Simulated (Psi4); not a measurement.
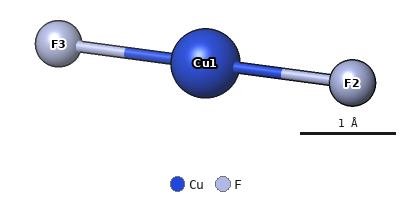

**Figure 1.** The structure as given in the input (ball-and-stick view, seen at a tilt; atoms are numbered from 1 in the order of the input). Sticks mark near contacts.

# Frequency calculation, with input and output: CuF₂ (charge −1)

The run: frequency calculation of CuF₂, charge −1. Method and program: HCTH/120/3-21G, RKS (Psi4 1.11).

The run did not end well. The geometry comes from this level: GFN2-xTB, straightened.

**The program's output**
```
Psi4 1.11 release

         ----------------------------------------------------------
                                   FINDIF
         ----------------------------------------------------------

  Using finite-differences of gradients to determine vibrational frequencies and
  normal modes. Resulting frequencies are only valid at stationary points.
    Generating geometries for use with 3-point formula.
    Displacement size will be 5.00e-03.
    Number of atoms is 3.
    Number of irreps is 4.
    Number of SALCs is 6.
    Translations projected? 1. Rotations projected? 0.
    Index of SALCs per irrep:
      1 :  0  1
      2 :
      3 :  2  3
      4 :  4  5
    Number of SALCs per irrep:
      Irrep 1: 2
      Irrep 2: 0
      Irrep 3: 2
      Irrep 4: 2
    Number of geometries (including reference) is 9.
    Number of displacements per irrep:
      Irrep 1: 4
      Irrep 2: 0
      Irrep 3: 2
      Irrep 4: 2
 9 displacements needed ...

  //>>>>>>>>>>>>>>>>>>>>>>>>>>>>>>>>>>>//
  //    FiniteDifference Computations  //
  //<<<<<<<<<<<<<<<<<<<<<<<<<<<<<<<<<<<//
```

This output came from the following input.

**Input (calc.dat)**
```
memory 1600 MB

molecule molecule1 {
  -1 1
  Cu     0.00000000     0.00000000     0.00020409
  F      0.00000000     0.00000000    -3.32944799
  F      0.00000000     0.00000000     3.32924390
  units au
}

set basis 3-21G
set scf_type mem_df
set rotational_symmetry_number 2
set mom_start 5
set maxiter 100

e_tot, wfn = freq("hcth120", return_wfn=True)
print_variables()
```

Command:
```bash
psi4 -i calc.dat -o calc.out -n 1
```

**Outcome**

```csv
quantity,value
outcome,not converged
hardware,"1 thread of Intel Xeon @ 2.50GHz (Skylake/Cascade Lake), 16 GiB of memory available, shared host"
wall time,14 s
peak memory,0.28 GiB
```

**What went wrong**

The run did not converge: “psi4.driver.p4util.exceptions.SCFConvergenceError: Could not converge SCF” Its last values are not results. The record of the run, not the program, notes: frequencies away from a stationary point; occupations held by overlap or a lasting level shift; may not be the lowest state.
